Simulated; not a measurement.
# Dielectric response of BeTe (110) films, part 3 of 5

How well do thin zincblende BeTe (110) films screen a perpendicular field?

Plane-wave DFT, PBE, built-in PAW (the session's first sound run).

So far. Step 8 (Relaxing in the field, 10 atoms, field -0.05 V/Å): The dipole is -0.0600 e·Å, and the gap on the mesh 1.573 eV. Step 9 (Response with the atoms relaxed, 10 atoms, units 5): The induced dipole is that of a conductor 9.69 Å thick.

## (10) Relaxing the film, 16 atoms, units 8

This step: plane-wave DFT, PBE, built-in PAW.

System of this step: BeTe (110), 8 units. The cell holds 16 atoms: 8 Be and 8 Te. Its edges and angles: a = 3.981 Å, b = 5.630 Å, c = 31.934 Å, α = 90.0°, β = 90.0°, γ = 90.0°. It derives from BeTe (zincblende BeTe). Vacuum lies along c.

The next thickness, treated alike, so that differences show the interior and the faces cancel.

The input, input.yaml:

```yaml
crystal:
  lattice:
    - [3.98101118, 0.0, 0.0]
    - [0.0, 5.63, 0.0]
    - [0.0, 0.0, 31.9335391233]
  atoms:
    - { symbol: Be, position: [0.5, 0.5, 0.2818353445] }
    - { symbol: Te, position: [0.0, 0.75, 0.2818353445] }
    - { symbol: Be, position: [0.0, 0.0, 0.3441681032] }
    - { symbol: Te, position: [0.5, 0.25, 0.3441681032] }
    - { symbol: Be, position: [0.5, 0.5, 0.4065008619] }
    - { symbol: Te, position: [0.0, 0.75, 0.4065008619] }
    - { symbol: Be, position: [0.0, 0.0, 0.4688336206] }
    - { symbol: Te, position: [0.5, 0.25, 0.4688336206] }
    - { symbol: Be, position: [0.5, 0.5, 0.5311663794] }
    - { symbol: Te, position: [0.0, 0.75, 0.5311663794] }
    - { symbol: Be, position: [0.0, 0.0, 0.5934991381] }
    - { symbol: Te, position: [0.5, 0.25, 0.5934991381] }
    - { symbol: Be, position: [0.5, 0.5, 0.6558318968] }
    - { symbol: Te, position: [0.0, 0.75, 0.6558318968] }
    - { symbol: Be, position: [0.0, 0.0, 0.7181646555] }
    - { symbol: Te, position: [0.5, 0.25, 0.7181646555] }
kpoints:
  mp_grid: { grid: [8, 6, 1] }
hamiltonian:
  xc: pbe
scf:
  occupations: { method: fixed }
  convergence: { dr2_threshold: 1.0e-09 }
efield:
  axis: 3
  dipole_correction: true
  ramp_position: 0.97
  ramp_width: 0.06
relax:
  f_tol: 0.003
  max_steps: 100
output:
  write_potential: true
  write_density: true
  volumetric_format: npy
```

Launch:

```console
dft run input.yaml --threads 4 --pin off --max-ram 8192MiB --backend cpu --events-out ev --progress --plain --runs-dir out
```

Numbers of over 12 decimals in the logs are rounded to 6 here.

The program printed:

```text
[...]
Crystal: 16 atoms, lattice volume = 715.729 Å³
Basis set: ecut = 420 eV, 14049 PW (Γ), exchange–correlation on 54×80×432 points (8 copies of the dense FFT grid, shifted against one another)
Bands: 88, of which v1, the nominal top of the filled ones, is band 72 counted from 1 (71 counted from 0)
Symmetry: 2 space group operations
[...]
- { symbol: Be, position: [0.5, 0.488818, 0.531821] }
    - { symbol: Te, position: [0.0, 0.740001, 0.531114] }
    - { symbol: Be, position: [0.0, -0.011037, 0.593713] }
    - { symbol: Te, position: [0.5, 0.241215, 0.594929] }
    - { symbol: Be, position: [0.5, 0.485474, 0.659360] }
    - { symbol: Te, position: [0.0, 0.737575, 0.656764] }
    - { symbol: Be, position: [0.0, 0.059683, 0.704836] }
    - { symbol: Te, position: [0.5, 0.258272, 0.725264] }
[key lines of the parts left out:]
SCF converged after 6 iterations
Free energy (F): -56586.411991 eV
Fermi energy:    1.081103 eV
Dipole field:    D = 0.000000 V/Å  (p = 0.000001 e·Å, saw-weighted, corrected)
Work function:   Φ+ = 5.1858 eV   Φ− = 5.1858 eV
```

The job ended after 3 min (4 threads of Arm Neoverse V2, shared host; peak memory 1.9 GiB; 12 min of CPU time).

Relaxation path:

| step | energy less that of the first step (eV) | largest force component (eV/Å) |
| --- | --- | --- |
| 1 | 0.0000 | 1.2571 |
| 2 | -0.7005 | 0.6574 |
| 3 | -0.9832 | 0.2643 |
| 4 | -1.0464 | 0.0401 |
| 5 | -1.0472 | 0.0177 |
| 6 | -1.0474 | 0.0032 |
| 7 | -1.0474 | 0.0003 |

The run keeps the 2 symmetry operations that it works with, so distortions that break them were not tested.

The atoms that moved most (Å):

| atom | dx | dy | dz | length |
| --- | --- | --- | --- | --- |
| Be1 | 0.000 | 0.336 | 0.426 | 0.542 |
| Be15 | 0.000 | 0.336 | -0.426 | 0.542 |
| Te2 | 0.000 | 0.047 | -0.227 | 0.231 |
| Te16 | 0.000 | 0.047 | 0.227 | 0.231 |
| Be13 | 0.000 | -0.082 | 0.113 | 0.139 |
| Be3 | 0.000 | -0.082 | -0.113 | 0.139 |
| Te14 | 0.000 | -0.070 | 0.030 | 0.076 |
| Te4 | 0.000 | -0.070 | -0.030 | 0.076 |

The relaxation took 7 steps and lowered the energy by 1.0 eV; the largest force on the free atoms ends at 3.3e-4 eV/Å.

The gap is 1.65 eV, with the valence edge 5.19 eV and the conduction edge 3.54 eV under the upper vacuum level.

## (11) Single point on the relaxed film, 16 atoms, units 8

The next thickness, treated alike, so that differences show the interior and the faces cancel.

The input, input.yaml:

```yaml
crystal:
  lattice:
    - [3.98101118, 0.0, 0.0]
    - [0.0, 5.63, 0.0]
    - [0.0, 0.0, 31.9335391233]
  atoms:
    - { symbol: Be, position: [0.5, 0.5596829068, 0.2951642687] }
    - { symbol: Te, position: [0.0, 0.7582716305, 0.2747359015] }
    - { symbol: Be, position: [0.0, -0.0145258454, 0.3406397301] }
    - { symbol: Te, position: [0.5, 0.2375748819, 0.343235866] }
    - { symbol: Be, position: [0.5, 0.4889627997, 0.4062865393] }
    - { symbol: Te, position: [0.0, 0.7412149088, 0.405070584] }
    - { symbol: Be, position: [0.0, -0.0111818782, 0.4681790119] }
    - { symbol: Te, position: [0.5, 0.2400006507, 0.4688862514] }
    - { symbol: Be, position: [0.5, 0.4888181168, 0.5318209879] }
    - { symbol: Te, position: [0.0, 0.7400006461, 0.5311137491] }
    - { symbol: Be, position: [0.0, -0.0110372126, 0.5937134605] }
    - { symbol: Te, position: [0.5, 0.241214897, 0.5949294163] }
    - { symbol: Be, position: [0.5, 0.4854741372, 0.6593602694] }
    - { symbol: Te, position: [0.0, 0.7375748654, 0.6567641344] }
    - { symbol: Be, position: [0.0, 0.0596828853, 0.704835731] }
    - { symbol: Te, position: [0.5, 0.2582716101, 0.7252640983] }
kpoints:
  mp_grid: { grid: [8, 6, 1] }
hamiltonian:
  xc: pbe
scf:
  occupations: { method: fixed }
  convergence: { dr2_threshold: 1.0e-09 }
efield:
  axis: 3
  dipole_correction: true
  ramp_position: 0.97
  ramp_width: 0.06
output:
  eigenvalues: true
  write_potential: true
  write_density: true
  volumetric_format: npy
  elf: true
```

The program printed:

```text
[...]
Crystal: 16 atoms, lattice volume = 715.729 Å³
Basis set: ecut = 420 eV, 14049 PW (Γ)
Bands: 88, of which v1, the nominal top of the filled ones, is band 72 counted from 1 (71 counted from 0)
Symmetry: 2 space group operations
k-points: 20 of 48 (time reversal used)
[...]
k-point 0: bands = [... 68 lower, 0.6356, 0.8509, 0.9133, 1.0811, 3.2344, 3.5951, 3.9186, 4.1053, ... 12 higher]
  k-point 1: bands = [... 68 lower, 0.5936, 0.7003, 0.7230, 0.7864, 3.3101, 3.6693, 4.0594, 4.2110, ... 12 higher]
  k-point 2: bands = [... 68 lower, 0.2126, 0.2133, 0.3833, 0.4580, 3.4944, 3.7585, 4.1522, 4.3062, ... 12 higher]
  k-point 19: bands = [... 68 lower, -0.1513, -0.1513, 0.1330, 0.1331, 3.6301, 3.6301, 4.6832, 4.6832, ... 12 higher]
[key lines of the parts left out:]
SCF converged after 10 iterations
Free energy (F): -56586.412467 eV
Fermi energy:    1.081127 eV
Dipole field:    D = 0.000003 V/Å  (p = 0.000012 e·Å, saw-weighted, corrected)
Work function:   Φ+ = 5.1857 eV   Φ− = 5.1858 eV
```

Elapsed: 47 s, on 4 threads; peak memory 2.3 GiB.

The gap is 1.65 eV, with the valence edge 5.19 eV and the conduction edge 3.54 eV under the upper vacuum level.

## (12) Atoms held, 16 atoms, units 8, field 0.1 V/Å

Edit input.yaml of step 11 so:

```diff
@@ -28,3 +28,3 @@
   occupations: { method: fixed }
-  convergence: { dr2_threshold: 1.0e-09 }
+  convergence: { dr2_threshold: 1.0e-10 }
 efield:
@@ -34,4 +34,4 @@
   ramp_width: 0.06
+  amplitude: 0.1
 output:
-  eigenvalues: true
   write_potential: true
@@ -39,2 +39 @@
   volumetric_format: npy
-  elf: true
```

The program printed:

```text
[...]
Crystal: 16 atoms, lattice volume = 715.729 Å³
Basis set: ecut = 420 eV, 14049 PW (Γ)
Bands: 88, of which v1, the nominal top of the filled ones, is band 72 counted from 1 (71 counted from 0)
Symmetry: 2 space group operations
k-points: 20 of 48 (time reversal used)
[...]
k-point 0: bands = [... 68 lower, 0.6350, 0.8573, 0.9096, 1.0912, 3.2262, 3.5981, 3.9104, 4.0974, ... 12 higher]
  k-point 1: bands = [... 68 lower, 0.5923, 0.6922, 0.7316, 0.8044, 3.3014, 3.6728, 4.0502, 4.1927, ... 12 higher]
  k-point 2: bands = [... 68 lower, 0.2060, 0.2697, 0.3612, 0.4871, 3.4804, 3.7656, 4.1466, 4.3046, ... 12 higher]
  k-point 19: bands = [... 68 lower, -0.1911, -0.1042, 0.0638, 0.2053, 3.5474, 3.7106, 4.6778, 4.6806, ... 12 higher]
[key lines of the parts left out:]
SCF converged after 13 iterations
Free energy (F): -56586.421582 eV
Fermi energy:    1.091239 eV
Dipole field:    D = 0.046093 V/Å  (p = 0.182314 e·Å, saw-weighted, corrected)
```

Wall time 54 s (4 threads); peak memory 2.2 GiB; 3.5 min of CPU time.

The dipole is 0.182 e·Å, and the gap on the mesh 1.565 eV.

## (13) Atoms held, 16 atoms, units 8, field -0.1 V/Å

Edit input.yaml of step 12 so:

```diff
@@ -34,3 +34,3 @@
   ramp_width: 0.06
-  amplitude: 0.1
+  amplitude: -0.1
 output:
```

The program printed:

```text
[...]
Crystal: 16 atoms, lattice volume = 715.729 Å³
Basis set: ecut = 420 eV, 14049 PW (Γ)
Bands: 88, of which v1, the nominal top of the filled ones, is band 72 counted from 1 (71 counted from 0)
Symmetry: 2 space group operations
k-points: 20 of 48 (time reversal used)
[...]
k-point 0: bands = [... 68 lower, 0.6350, 0.8572, 0.9096, 1.0912, 3.2262, 3.5981, 3.9104, 4.0974, ... 12 higher]
  k-point 1: bands = [... 68 lower, 0.5923, 0.6922, 0.7316, 0.8044, 3.3014, 3.6728, 4.0502, 4.1927, ... 12 higher]
  k-point 2: bands = [... 68 lower, 0.2060, 0.2697, 0.3612, 0.4871, 3.4804, 3.7656, 4.1466, 4.3046, ... 12 higher]
  k-point 19: bands = [... 68 lower, -0.1911, -0.1042, 0.0638, 0.2053, 3.5474, 3.7106, 4.6778, 4.6806, ... 12 higher]
[key lines of the parts left out:]
SCF converged after 13 iterations
Free energy (F): -56586.421583 eV
Fermi energy:    1.091234 eV
Dipole field:    D = -0.046094 V/Å  (p = -0.182318 e·Å, saw-weighted, corrected)
```

Run time: 54 s. Hardware: 4 threads; peak memory 2.3 GiB; 3.5 min of CPU time.

The dipole is -0.182 e·Å, and the gap on the mesh 1.565 eV.

## (14) Response with the atoms held, 16 atoms, units 8

This step: plane-wave DFT, PBE, built-in PAW; response to a field along the normal, atoms held.

Local field over the applied field, running mean. From the potentials at -0.1 and 0.1 V/Å; running mean over 1.991 Å, taken twice. Local field over applied field against z:

| z (Å) | local field over applied field |
| --- | --- |
| 4 | 0.999 |
| 5 | 0.988 |
| 6 | 0.924 |
| 7 | 0.727 |
| 8 | 0.425 |
| 9 | 0.194 |
| 10 | 0.125 |
| 11 | 0.133 |
| 12 | 0.135 |
| 13 | 0.131 |
| 14 | 0.132 |
| 15 | 0.133 |
| 16 | 0.133 |
| 17 | 0.133 |
| 18 | 0.132 |
| 19 | 0.131 |
| 20 | 0.135 |
| 21 | 0.132 |
| 22 | 0.126 |
| 23 | 0.205 |
| 24 | 0.445 |
| 25 | 0.744 |
| 26 | 0.932 |
| 27 | 0.989 |

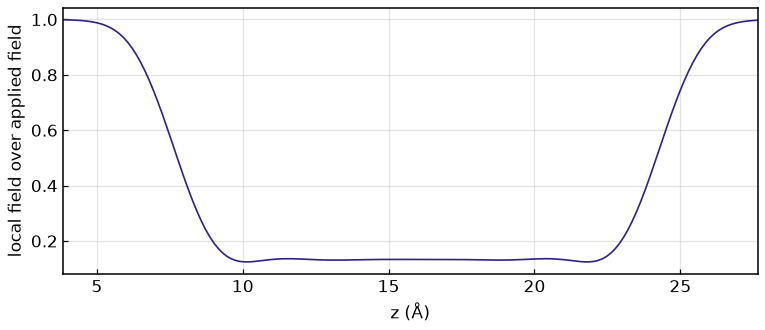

Local field over applied field against z.

The induced dipole is that of a conductor 14.72 Å thick.

## (15) Relaxing the film, 24 atoms, units 12

This step: plane-wave DFT, PBE, built-in PAW.

System of this step: BeTe (110), 12 units. The cell holds 24 atoms: 12 Be and 12 Te. Cell: a = 3.981 Å, b = 5.630 Å, c = 39.896 Å, α = 90.0°, β = 90.0°, γ = 90.0°. It derives from BeTe (zincblende BeTe). Vacuum lies along c.

The next thickness, treated alike, so that differences show the interior and the faces cancel.

The input, input.yaml:

```yaml
crystal:
  lattice:
    - [3.98101118, 0.0, 0.0]
    - [0.0, 5.63, 0.0]
    - [0.0, 0.0, 39.8955614794]
  atoms:
    - { symbol: Be, position: [0.5, 0.5, 0.2255890045] }
    - { symbol: Te, position: [0.0, 0.75, 0.2255890045] }
    - { symbol: Be, position: [0.0, 0.0, 0.2754819128] }
    - { symbol: Te, position: [0.5, 0.25, 0.2754819128] }
    - { symbol: Be, position: [0.5, 0.5, 0.3253748211] }
    - { symbol: Te, position: [0.0, 0.75, 0.3253748211] }
    - { symbol: Be, position: [0.0, 0.0, 0.3752677293] }
    - { symbol: Te, position: [0.5, 0.25, 0.3752677293] }
    - { symbol: Be, position: [0.5, 0.5, 0.4251606376] }
    - { symbol: Te, position: [0.0, 0.75, 0.4251606376] }
    - { symbol: Be, position: [0.0, 0.0, 0.4750535459] }
    - { symbol: Te, position: [0.5, 0.25, 0.4750535459] }
    - { symbol: Be, position: [0.5, 0.5, 0.5249464541] }
    - { symbol: Te, position: [0.0, 0.75, 0.5249464541] }
    - { symbol: Be, position: [0.0, 0.0, 0.5748393624] }
    - { symbol: Te, position: [0.5, 0.25, 0.5748393624] }
    - { symbol: Be, position: [0.5, 0.5, 0.6247322707] }
    - { symbol: Te, position: [0.0, 0.75, 0.6247322707] }
    - { symbol: Be, position: [0.0, 0.0, 0.6746251789] }
    - { symbol: Te, position: [0.5, 0.25, 0.6746251789] }
    - { symbol: Be, position: [0.5, 0.5, 0.7245180872] }
    - { symbol: Te, position: [0.0, 0.75, 0.7245180872] }
    - { symbol: Be, position: [0.0, 0.0, 0.7744109955] }
    - { symbol: Te, position: [0.5, 0.25, 0.7744109955] }
kpoints:
  mp_grid: { grid: [8, 6, 1] }
hamiltonian:
  xc: pbe
scf:
  occupations: { method: fixed }
  convergence: { dr2_threshold: 1.0e-09 }
efield:
  axis: 3
  dipole_correction: true
  ramp_position: 0.97
  ramp_width: 0.06
relax:
  f_tol: 0.003
  max_steps: 100
output:
  write_potential: true
  write_density: true
  volumetric_format: npy
```

The program printed:

```text
[...]
Crystal: 24 atoms, lattice volume = 894.183 Å³
Basis set: ecut = 420 eV, 17547 PW (Γ), exchange–correlation on 54×80×540 points (8 copies of the dense FFT grid, shifted against one another)
Bands: 132, of which v1, the nominal top of the filled ones, is band 108 counted from 1 (107 counted from 0)
Symmetry: 2 space group operations
[...]
- { symbol: Be, position: [0.5, 0.492156, 0.626046] }
    - { symbol: Te, position: [0.0, 0.743404, 0.625649] }
    - { symbol: Be, position: [0.0, -0.00754538, 0.675721] }
    - { symbol: Te, position: [0.5, 0.244701, 0.676614] }
    - { symbol: Be, position: [0.5, 0.488953, 0.728201] }
    - { symbol: Te, position: [0.0, 0.741043, 0.726169] }
    - { symbol: Be, position: [0.0, 0.063149, 0.764637] }
    - { symbol: Te, position: [0.5, 0.261804, 0.780961] }
[key lines of the parts left out:]
SCF converged after 6 iterations
Free energy (F): -84880.187620 eV
Fermi energy:    2.365758 eV
Dipole field:    D = -0.000001 V/Å  (p = -0.000004 e·Å, saw-weighted, corrected)
Work function:   Φ+ = 5.1611 eV   Φ− = 5.1611 eV
```

It took 6.6 min on 4 threads; peak memory 3.1 GiB; 26 min of CPU time.

The steps of the relaxation:

| step | energy less that of the first step (eV) | largest force component (eV/Å) |
| --- | --- | --- |
| 1 | 0.0000 | 1.2566 |
| 2 | -0.7014 | 0.6583 |
| 3 | -0.9900 | 0.2530 |
| 4 | -1.0517 | 0.0391 |
| 5 | -1.0529 | 0.0190 |
| 6 | -1.0531 | 0.0034 |
| 7 | -1.0531 | 0.0005 |

The run keeps the 2 symmetry operations that it works with, so distortions that break them were not tested.

The atoms that moved most (Å):

| atom | dx | dy | dz | length |
| --- | --- | --- | --- | --- |
| Be23 | 0.000 | 0.356 | -0.390 | 0.528 |
| Be1 | 0.000 | 0.356 | 0.390 | 0.528 |
| Te24 | 0.000 | 0.066 | 0.261 | 0.270 |
| Te2 | 0.000 | 0.066 | -0.261 | 0.270 |
| Be3 | 0.000 | -0.062 | -0.147 | 0.160 |
| Be21 | 0.000 | -0.062 | 0.147 | 0.160 |
| Te6 | 0.000 | -0.030 | -0.079 | 0.085 |
| Te20 | 0.000 | -0.030 | 0.079 | 0.085 |

Running mean over 1.991 Å of the planar mean; the ramp of the sawtooth is left out. Table of electron's electrostatic potential energy less the highest filled level by z:

| z (Å) | electron's electrostatic potential energy less the highest filled level (eV) |
| --- | --- |
| 5.0 | 5.16 |
| 7.5 | 3.40 |
| 10.0 | -1.63 |
| 12.5 | -0.995 |
| 15.0 | -1.00 |
| 17.5 | -0.995 |
| 20.0 | -0.995 |
| 22.5 | -0.993 |
| 25.0 | -0.996 |
| 27.5 | -0.978 |
| 30.0 | -1.58 |
| 32.5 | 3.60 |
| 35.0 | 5.16 |

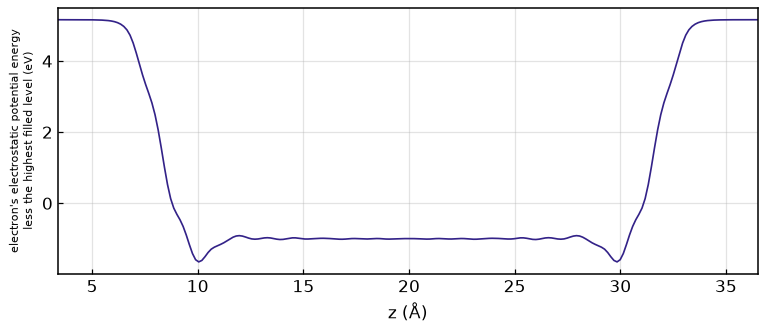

Electron's electrostatic potential energy less the highest filled level against z.

The relaxation took 7 steps and lowered the energy by 1.1 eV; the largest force on the free atoms ends at 4.5e-4 eV/Å.

The gap is 1.62 eV, with the valence edge 5.16 eV and the conduction edge 3.54 eV under the upper vacuum level.

## (16) Side by side

Times are for 4 threads of Arm Neoverse V2, shared host. The runs compared:

| no. | units | gap by band count (eV) | ionisation energy, upper face (eV) | electron affinity, upper face (eV) | time | memory (GiB) |
| --- | --- | --- | --- | --- | --- | --- |
| 1 | 5 | 1.573 | 5.249 | 3.676 | 74 s | 1.2 |
| 2 | 8 | 1.648 | 5.186 | 3.538 | 3 min | 1.9 |
| 3 | 12 | 1.620 | 5.161 | 3.541 | 6.6 min | 3.1 |

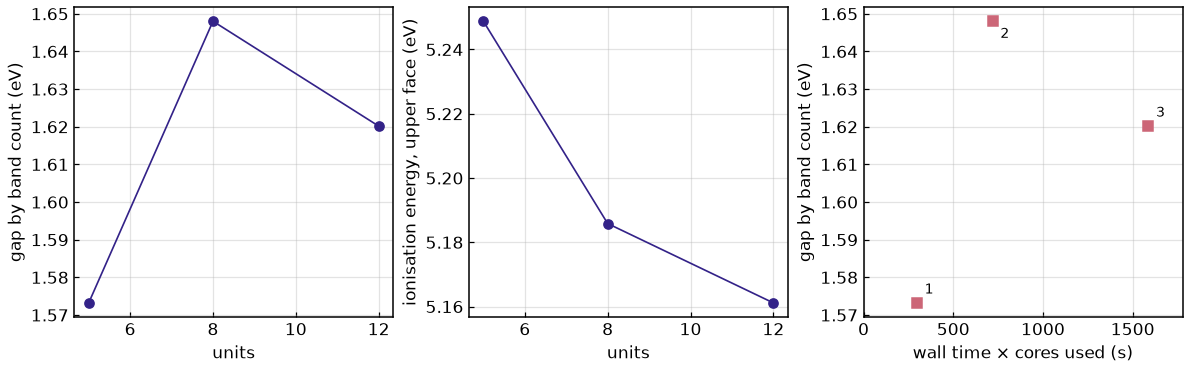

The series as plots; the last panel sets the first result against cost, with the runs numbered as in the table.

The valence density, planar mean (5) oscillates, so the rows of the table below give means over windows of 2.09 Å about each position, cut where the curve ends. Its maxima inside the range that stand out by 2 % of the span (Å: e/Å³): 8.8: 0.707, 11.0: 0.726, 13.0: 0.725, 15.0: 0.726, 17.2: 0.707. Its minima: 9.8: 0.182, 12.0: 0.188, 14.0: 0.188, 16.2: 0.182.

The runs together. Table of valence density, planar mean by z; means over each step:

| z (Å) | 5 (e/Å³) | 8 (e/Å³) | 12 (e/Å³) |
| --- | --- | --- | --- |
| 3.13 | 0 | 0 | 7.2e-7 |
| 5.22 | 2.2e-4 | 2.4e-4 | 2.6e-4 |
| 7.31 | 0.0604 | 0.0670 | 0.0736 |
| 9.40 | 0.376 | 0.373 | 0.373 |
| 11.49 | 0.399 | 0.403 | 0.404 |
| 13.58 | 0.403 | 0.399 | 0.401 |
| 15.67 | 0.381 | 0.409 | 0.408 |
| 17.77 | 0.300 | 0.401 | 0.408 |
| 19.85 | 0.00256 | 0.418 | 0.412 |
| 21.95 | 7.0e-6 | 0.368 | 0.410 |
| 24.03 | 0 | 0.233 | 0.414 |

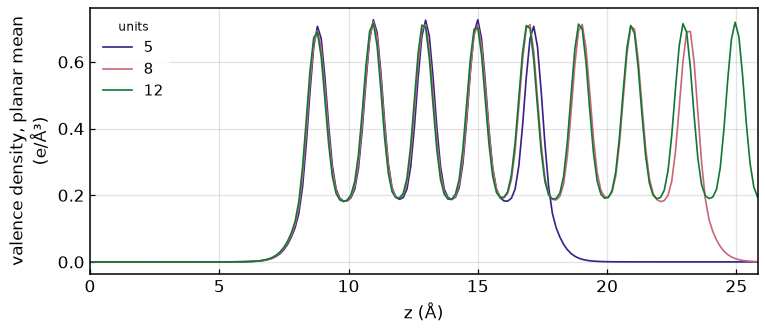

Valence density, planar mean against z.

[end of part 3 of 5]

[Logs are printed without paths, hosts, clocks, repeated set-up lines and the standing remarks that a program may print on its own settings, such as how far it seeks lower states.]

[Hosts, paths, dates, database ids (printed as entryN), source tags and the programs' standing remarks are cut or masked in the printed files.]

[Maps of the electrostatic potential energy from the program leave out the sawtooth potential of an applied field or a dipole correction, so their vacuum need not be flat; planar profiles and work functions include it.]
